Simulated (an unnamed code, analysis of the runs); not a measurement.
# From contact to tunnelling in a linear Ca chain, part 4 of 4

Aim: how does the conductance of a linear Ca chain fall as one bond is opened?

unnamed code; DFT PBE, plane waves, PAW; relaxation of a chain's period (the session's first sound run).

So far, conductance of the junction (G₀): step 4 (the open system, stretch of the bond -0.2 Å) 0.578; step 8 (stretch of the bond 1.8 Å) 0.291; step 10 (stretch of the bond 2.5 Å) 0.147; step 11 (stretch of the bond 3.3 Å) 0.0524; step 12 (stretch of the bond 4.2 Å) 0.0141.

**14. The trend**

This step: exponential fit of the tunnelling conductance (analysis of the runs above).

A straight line through the logarithm tests for exponential decay.

Conductance of the junction against stretch of one bond:

```
stretch of one bond (Å)  conductance of the junction (G₀)
                  1.800                             0.291
                  2.500                             0.147
                  3.300                            0.0524
                  4.200                            0.0141
```

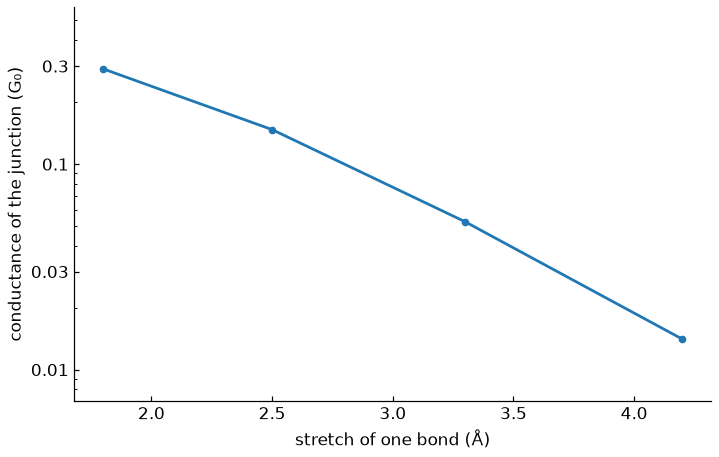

Conductance of the junction, plotted against stretch of one bond.

Least-squares line through the logarithm of the conductance of the junction (ln values against stretch of one bond). The fit:

```
 slope  intercept  r.m.s. residual  points
-1.271      1.158          0.09561       4
```

By hand, from the two widest gaps: β = ln(0.0524 / 0.0141) / 0.9 Å = 1.46 per Å. With G ∝ exp(−2κd), κ = 0.731 Å⁻¹, and a flat barrier of ħ²κ²/2m = 3.81 eV·Å² × κ² = 2.03 eV would give it.

**15. The same system on other settings**

This step: DFT PBE, plane waves, PAW; transmission of a junction in a chain; changed: output.transmission.leads = null, output.transmission.reduced_basis = false (unnamed code).

The atoms of the transmission run (1.2 Å) are kept and the input is varied, to see whether the result depends on it.

Contents of input.yaml:

```yaml
crystal:
  lattice:
    - [12.0, 0.0, 0.0]
    - [0.0, 12.0, 0.0]
    - [0.0, 0.0, 48.5606991827]
  atoms:
    - { symbol: Ca, position: [0.5, 0.5, 0.0] }
    - { symbol: Ca, position: [0.5, 0.5, 0.081274055] }
    - { symbol: Ca, position: [0.5, 0.5, 0.16254811] }
    - { symbol: Ca, position: [0.5, 0.5, 0.243822165] }
    - { symbol: Ca, position: [0.5, 0.5, 0.32509622] }
    - { symbol: Ca, position: [0.5, 0.5, 0.406370275] }
    - { symbol: Ca, position: [0.5, 0.5, 0.512355671] }
    - { symbol: Ca, position: [0.5, 0.5, 0.593629725] }
    - { symbol: Ca, position: [0.5, 0.5, 0.67490378] }
    - { symbol: Ca, position: [0.5, 0.5, 0.756177835] }
    - { symbol: Ca, position: [0.5, 0.5, 0.83745189] }
    - { symbol: Ca, position: [0.5, 0.5, 0.918725945] }
kpoints:
  mp_grid: { grid: [1, 1, 3] }
scf:
  occupations: { method: fermi_dirac, width: 0.05 }
hamiltonian:
  xc: pbe
output:
  transmission: { e_range: [-2, 2], de: 0.035, kmesh: [1, 1], reduced_basis: false }
  dos: { projected: true, e_range: [-4, 3] }
  write_potential: true
  write_density: true
  volumetric_format: npy
```

Command:

```console
> dft run input.yaml --threads 8 --pin off --max-ram 16384MiB --backend cpu --events-out ev --progress --plain --runs-dir out
```

Numbers of over 12 decimals in the logs are rounded to 6 here.

The program printed:

```text
Engine: dft, aarch64-unknown-linux-gnu
Pseudopotentials: kind: paw
Pseudopotential: Ca, paw, valence charge 10, recommended cutoff 420 eV (normal), Ca.paw
Functional definition: PBE
  parameter kappa = 0.804
  parameter beta = 0.066725
  exchange = pbe_x(kappa = kappa, mu = beta*pi^2/3)
  correlation = pbe_c(beta = beta)
Crystal: 12 atoms, lattice volume = 6992.741 Å³
Basis set: ecut = 420 eV, 136515 PW (Γ)
Bands: 72, of which v1, the nominal top of the filled ones, is band 60 counted from 1 (59 counted from 0)
Symmetry: 16 space group operations
Space group: P4/mmm (ITA 123), of the structure as read, at distance tolerance 1.9e-4 Å
k-points: 2 of 3
Non-local potential: Ca, projectors of the file, l = 0: 3, l = 1: 2, l = 2: 2
PAW form: soft (Blöchl's): semilocal exchange-correlation on the pseudo side does not see the compensation charge
PAW one-centre angular grid: Ca, 110 points (default); XC on 64 Gauss nodes
Initial density: superposition of atomic densities (neutral atoms: chi_scale 0, normalization atom), corrected by the library's trained network
Initial wavefunctions: pseudopotential atomic-orbital guess
Functional: x = pbe(κ = 0.804, μ = 0.219515), c = pbe(β = 0.066725)
SCF iter   1: F=—  HF=-21783.208933 eV  |F-HF|=—  |Δ(HF+E_count)|=         —  Δρ=6.17e-4  dr2=3.04e-1  ethr=1.77e-3  ⟨swp⟩=22.5  Hψ=4676  notcnv=0
automatic band count: the SCF goes on with 84 bands, as 72 were too few: the levels above may hold too much charge
automatic band count: the SCF goes on with 108 bands, as 84 were too few: the levels above may hold too much charge
preconditioner: auto → LDOS  [metal: Δε(μ)=0.123 eV  Ē_g=1.919 eV  σ=0.050 eV  W_gap=0.44  n_scr=320 (ndim 8)  ℏωp=2.2 eV  f_vac=0.734  D(μ)=14.47/eV (n_scr^D=28)  β→1.0]
SCF iter   2: F=—  HF=-21783.204081 eV  |F-HF|=—  |Δ(HF+E_count)|=   4.85e-3  Δρ=2.06e-4  dr2=6.80e-3  ethr=2.53e-4  ⟨swp⟩=2.5  Hψ=338  notcnv=0
SCF iter   3: F=—  HF=-21783.206398 eV  |F-HF|=—  |Δ(HF+E_count)|=   2.32e-3  Δρ=1.70e-4  dr2=2.90e-3  ethr=5.67e-6  ⟨swp⟩=3.0  Hψ=462  notcnv=0
SCF iter   4: F=—  HF=-21783.205911 eV  |F-HF|=—  |Δ(HF+E_count)|=   4.87e-4  Δρ=5.42e-5  dr2=4.21e-4  ethr=2.42e-6  ⟨swp⟩=2.0  Hψ=312  notcnv=0
SCF iter   5: F=—  HF=-21783.205929 eV  |F-HF|=—  |Δ(HF+E_count)|=   1.83e-5  Δρ=9.96e-6  dr2=1.58e-5  ethr=3.51e-7  ⟨swp⟩=2.0  Hψ=312  notcnv=0
SCF iter   6: F=—  HF=-21783.206508 eV  |F-HF|=—  |Δ(HF+E_count)|=   5.79e-4  Δρ=3.11e-6  dr2=1.71e-6  ethr=1.32e-8  ⟨swp⟩=3.5  Hψ=419  notcnv=0
SCF iter   7: F=—  HF=-21783.206508 eV  |F-HF|=—  |Δ(HF+E_count)|=   1.33e-7  Δρ=1.96e-6  dr2=4.02e-7  ethr=1.42e-9  ⟨swp⟩=2.5  Hψ=370  notcnv=0
SCF iter   8: F=-21783.206508 eV  HF=-21783.206508 eV  |F-HF|=1.93e-8  |Δ(HF+E_count)|=   9.07e-8  Δρ=4.92e-7  dr2=3.88e-8  ethr=8.33e-11  ⟨swp⟩=16.0  Hψ=1014  notcnv=0
SCF 1 converged in 8 iterations: F = -21783.206508 eV  dr2 = 3.88e-8
[...]
```

Run time: 31 min. Hardware: 8 threads of Arm Neoverse V1, shared host; peak memory 12 GiB.

The run was cut off at the time limit after its SCF cycle had converged; no result of it is taken.

**16. Results**

```json
{
  "conductance, bond stretched by -0.2 Å": "0.578 G₀",
  "conductance, bond stretched by 0.3 Å": "0.583 G₀",
  "conductance, bond stretched by 0.7 Å": "0.525 G₀",
  "conductance, bond stretched by 1.2 Å": "0.429 G₀",
  "conductance, bond stretched by 1.8 Å": "0.291 G₀",
  "conductance, bond stretched by 2.5 Å": "0.147 G₀",
  "conductance, bond stretched by 3.3 Å": "0.0524 G₀",
  "conductance, bond stretched by 4.2 Å": "0.0141 G₀",
  "mean slope of −ln G over the 4 widest gaps": "1.27 per Å, one decade in 1.81 Å"
}
```

What this shows: The conductance falls from 0.578 G₀ to 0.0141 G₀ as the bond goes from -0.2 to 4.2 Å of stretch. If the last points tunnel through a flat barrier, the slope of 1.27 per Å, fitted over the 4 widest gaps, answers to an apparent barrier of 1.5 eV; this is no work function, since the chain's confinement and orbital character enter. The other bonds were kept at the relaxed length, so the jump to contact of a real chain is absent. Transport is coherent and elastic here: the atoms are frozen, so scattering by vibrations plays no part. In 4 junction runs the lead taken from the cell conducts 0.727 G₀ to 0.797 G₀ against 0.647 G₀ for the perfect chain's own run, a sign of another magnetic state or a shifted level there. One term of the program's error estimate for a conductance, of a junction or of the perfect wire, reaches 35 % in this session. Conductances of a perfect chain off the multiples of half a G0 come from band edges within the thermal window; the square box also splits pairs of bands that an isolated chain keeps degenerate, which moves such edges. The lead's cell of one atom keeps the chain straight and evenly spaced; a zigzag or dimerised form may lie lower.

[Logs are printed without paths, hosts, clocks, repeated set-up lines and the standing remarks that a program may print on its own settings, such as how far it seeks lower states.]

[Hosts, paths, dates, database ids (printed as entryN), source tags and the programs' standing remarks are cut or masked in the printed files.]
